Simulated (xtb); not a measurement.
Run report: FeNF₄ (charge −1), energy and gradient calculation

The run: energy and gradient calculation of FeNF₄, charge −1. Method and program: GFN0-xTB (xtb 6.7.1).

A bond length was changed on purpose from its optimised value.

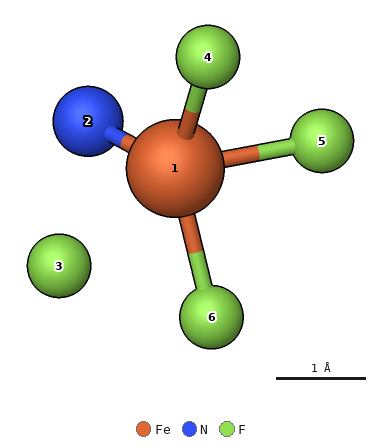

Fig. 1: The structure as given in the input (ball-and-stick view, seen at a tilt; atoms are numbered from 1 in the order of the input). Sticks mark near contacts. Bond lengths as drawn: Fe–N 1.52 Å and F–Fe 1.78 Å.

## Input (coord)
```
$coord
     -1.578252016134     -0.014390264439      0.852595294552  fe
     -1.572393865148     -0.026257744502      3.731479661852  n
      3.158374861132      0.025265638286     -0.867743339167  f
     -1.602327126962      3.152318288903     -0.270639016664  f
     -4.740614199389     -0.031378902299     -0.281656119971  f
     -1.558863426096     -3.171650187158     -0.296887312535  f
$end
```

## File .CHRG
```
-1
```

## File .UHF
```
0
```

Launch command:
```bash
xtb coord --gfn 0 --grad -P 1 > coord.out 2> xtb.err
```

## The program's output
```
* xtb version 6.7.1
   ID    Z sym.   atoms
    1   26 fe     1
    2    7 n      2
    3    9 f      3-6

           -------------------------------------------------
          |                Calculation Setup                |
           -------------------------------------------------

          program call               : xtb coord --gfn 0 --grad -P 1
          coordinate file            : coord
          omp threads                :                     1

molecular fragmentation (1/2 indicates fragments):
112111
# atoms in fragment 1/2:     5     1
 fragment masses (1/2) :      126.85       19.00
CMA distance (Bohr)    :   5.430
constraining FC (au)   :  0.0500

           -------------------------------------------------
          |                 G F N 0 - x T B                 |
           -------------------------------------------------

      * Hamiltonian:
        H0-scaling (s, p, d)           2.000000    2.486800    2.270000
        zeta-weighting                 1.000000
      * Dispersion:
        s8                             2.850000
        a1                             0.800000
        a2                             4.600000
        s9                             0.000000
      * Repulsion:
        kExp                           1.500000
        rExp                           1.000000
      * Coulomb:
        alpha                          0.000000
        third order                    atomic
        anisotropic                    false
      * Polar bond correction:
        rad-shift                      0.053700
        strength                      -0.012900
        en-exp                         3.484700
        en-scale                       0.509700

          ...................................................
          :                      SETUP                      :
          :.................................................:
          :  # basis functions                  30          :
          :  # atomic orbitals                  29          :
          :  # shells                           13          :
          :  # electrons                        42          :
          :  electronic temp.          300.0000000     K    :
          :  accuracy                    1.0000000          :
          :  -> integral cutoff          0.2500000E+02      :
          :  -> integral neglect         0.1000000E-07      :
          ...................................................
  Checking positiv definite overlap ...  done.

         #    Occupation            Energy/Eh            Energy/eV
      -------------------------------------------------------------
         1        2.0000           -0.8269093             -22.5013
       ...           ...                  ...                  ...
        15        2.0000           -0.4412495             -12.0070
        16        2.0000           -0.4412397             -12.0067
        17        2.0000           -0.4406941             -11.9919
        18        2.0000           -0.4394751             -11.9587
        19        2.0000           -0.4384702             -11.9314
        20        2.0000           -0.4369443             -11.8899
        21        2.0000           -0.3578133              -9.7366 (HOMO)
        22                         -0.3089047              -8.4057 (LUMO)
        23                         -0.2732108              -7.4344
        24                         -0.2665507              -7.2532
        25                         -0.2378294              -6.4717
        26                          0.1330359               3.6201
       ...                                ...                  ...
        29                          0.7347199              19.9927
      -------------------------------------------------------------
                  HL-Gap            0.0489086 Eh            1.3309 eV
             Fermi-level            0.0000000 Eh            0.0000 eV

 EHT (total)                   0 d,  0 h,  0 min,  0.002 sec
 EHT setup                      ...        0 min,  0.000 sec (  3.332%)
 Coordination number            ...        0 min,  0.000 sec (  1.525%)
 EEQ model density              ...        0 min,  0.000 sec (  1.543%)
 D4 Dispersion                  ...        0 min,  0.000 sec (  5.290%)
 Integral evaluation            ...        0 min,  0.000 sec ( 27.174%)
 Cholesky factorization         ...        0 min,  0.000 sec (  1.505%)
 Zeroth order Hamiltonian       ...        0 min,  0.000 sec ( 13.908%)
 Gradient calculation           ...        0 min,  0.001 sec ( 38.034%)

         :::::::::::::::::::::::::::::::::::::::::::::::::::::
         ::                     SUMMARY                     ::
         :::::::::::::::::::::::::::::::::::::::::::::::::::::
         :: total energy             -23.419453208723 Eh    ::
         :: gradient norm              0.024760858424 Eh/a0 ::
         :: HOMO-LUMO gap              1.330869611685 eV    ::
         ::.................................................::
         :: H0 energy                -21.871485570852 Eh    ::
         :: repulsion energy           0.054564561566 Eh    ::
         :: electrostat energy        -1.600943102598 Eh    ::
         :: -> Gsolv                   0.000000000000 Eh    ::
         ::    -> Gsasa                0.000000000000 Eh    ::
         ::    -> Gshift               0.000000000000 Eh    ::
         :: dispersion energy         -0.001589096839 Eh    ::
         :: short-range corr.         -0.000000000000 Eh    ::
         :: add. restraining           0.000000000000 Eh    ::
         :: total charge              -1.000000000000 e     ::
         :::::::::::::::::::::::::::::::::::::::::::::::::::::

           -------------------------------------------------
          |                Property Printout                |
           -------------------------------------------------

    * Orbital Energies and Occupations

         #    Occupation            Energy/Eh            Energy/eV
      -------------------------------------------------------------
         1        2.0000           -0.8269093             -22.5013
       ...           ...                  ...                  ...
         9        2.0000           -0.4540607             -12.3556
        10        2.0000           -0.4506284             -12.2622
        11        2.0000           -0.4471923             -12.1687
        12        2.0000           -0.4440793             -12.0840
        13        2.0000           -0.4440033             -12.0819
        14        2.0000           -0.4428008             -12.0492
        15        2.0000           -0.4412495             -12.0070
        16        2.0000           -0.4412397             -12.0067
        17        2.0000           -0.4406941             -11.9919
        18        2.0000           -0.4394751             -11.9587
        19        2.0000           -0.4384702             -11.9314
        20        2.0000           -0.4369443             -11.8899
        21        2.0000           -0.3578133              -9.7366 (HOMO)
        22                         -0.3089047              -8.4057 (LUMO)
        23                         -0.2732108              -7.4344
        24                         -0.2665507              -7.2532
        25                         -0.2378294              -6.4717
        26                          0.1330359               3.6201
        27                          0.4196913              11.4204
        28                          0.7227190              19.6662
        29                          0.7347199              19.9927
      -------------------------------------------------------------
                  HL-Gap            0.0489086 Eh            1.3309 eV
             Fermi-level            0.0000000 Eh            0.0000 eV

     #   Z          covCN         q      C6AA      α(0)
     1  26 fe       2.892     1.248   161.000    26.034
     2   7 n        0.813    -1.011    54.571    10.771
     3   9 f        0.015    -0.352    13.376     4.258
     4   9 f        0.688    -0.296    12.339     4.048
     5   9 f        0.688    -0.294    12.310     4.043
     6   9 f        0.688    -0.296    12.339     4.048

 Mol. C6AA /au·bohr⁶  :       1119.826492
 Mol. C8AA /au·bohr⁸  :      44575.419972
 Mol. α(0) /au        :         53.202763

Wiberg/Mayer (AO) data.
largest (>0.10) Wiberg bond orders for each atom

 ---------------------------------------------------------------------------
     #   Z sym  total        # sym  WBO       # sym  WBO       # sym  WBO
 ---------------------------------------------------------------------------
     1  26 fe   4.735 --     2 n    2.416     6 f    0.714     4 f    0.714
                             5 f    0.711     3 f    0.180
     2   7 n    2.557 --     1 fe   2.416
     3   9 f    0.194 --     1 fe   0.180
     4   9 f    0.791 --     1 fe   0.714
     5   9 f    0.788 --     1 fe   0.711
     6   9 f    0.791 --     1 fe   0.714
 ---------------------------------------------------------------------------

Topologies differ in total number of bonds
Writing topology from bond orders to xtbtopo.mol

 dipole moment from electron density (au)
     X       Y       Z
  -0.5401   0.0032  -1.7043  total (Debye):    4.544

           -------------------------------------------------
          | TOTAL ENERGY              -23.419453208723 Eh   |
          | GRADIENT NORM               0.024760858424 Eh/α |
          | HOMO-LUMO GAP               1.330869611685 eV   |
           -------------------------------------------------

------------------------------------------------------------------------
------------------------------------------------------------------------
 total:
 *  cpu-time:     0 d,  0 h,  0 min,  0.012 sec
 * ratio c/w:     1.000 speedup
 SCF:
 *  cpu-time:     0 d,  0 h,  0 min,  0.002 sec
 * ratio c/w:     0.999 speedup
```

## Standard error
```
normal termination of xtb
```

## Key numbers

| quantity | value |
| --- | --- |
| outcome | converged |
| electrons treated | 42 |
| total energy | −23.419453 hartree |
| dispersion energy | −0.001589 hartree |
| basis functions | 30 |
| largest force | 0.974 eV/Å |
| HOMO | −9.74 eV |
| LUMO | −8.41 eV |
| hardware | 1 thread of Intel Xeon @ 2.50GHz (Skylake/Cascade Lake), 192 GiB of memory available, shared host |
| peak memory | 0.07 GiB |
